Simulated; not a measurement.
# 75SiO₂–12Al₂O₃–12CaO (mol %) glass before and after relaxation

A 75SiO₂–12Al₂O₃–12CaO (mol %) glass at 2.61 g/cm³. The cell comes from a melt at 4500 K, run with the pair potential of Pedone and co-workers (2006) and cooled to 300 K at 10 K/ps. After that the atoms were relaxed with PBE in the fixed cell. The density is an input, not a result. The plots compare the cell that the potential left with the relaxed one, as smoothed shares.

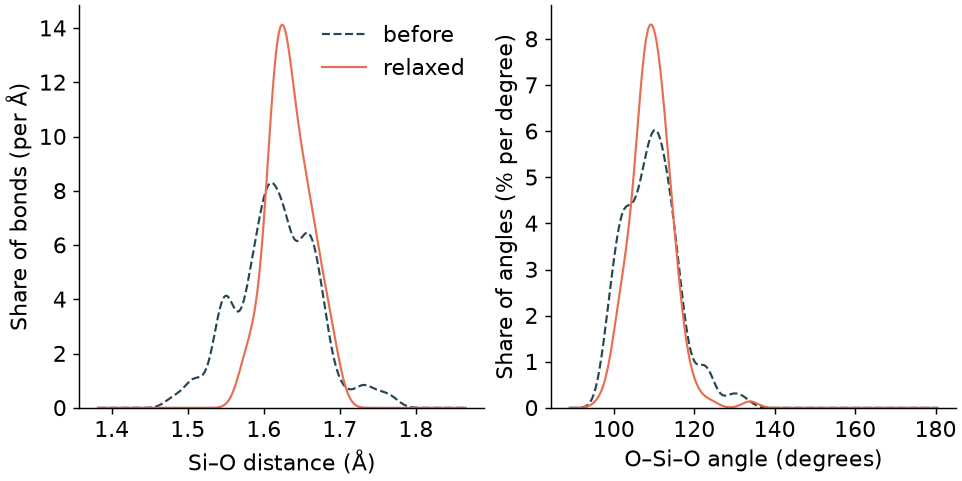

The mean Si–O bond goes from 1.617 to 1.634 Å, and its spread from 0.053 to 0.028 Å. The O–Si–O angles average 109.4° before and 109.4° after, with standard deviations of 6.8° and 5.0°. The relaxation frees 87 meV per atom; the start was a snapshot at 300 K, so about 39 meV of it is heat, and part of the first spread is thermal motion. No Si atom changes its number of O neighbours.

Values given without a source come from calculations.

Measured cost of the runs behind these results (PBE, CaAl2Si6O16, 100 atoms, k-mesh 1×1×1, cutoff 420 eV), all on 4 threads of Intel Xeon 6975P-C (Granite Rapids), shared host:

| run | wall time |
| --- | --- |
| SCF | 5.4 s |
| relaxation of atoms | 72 s |
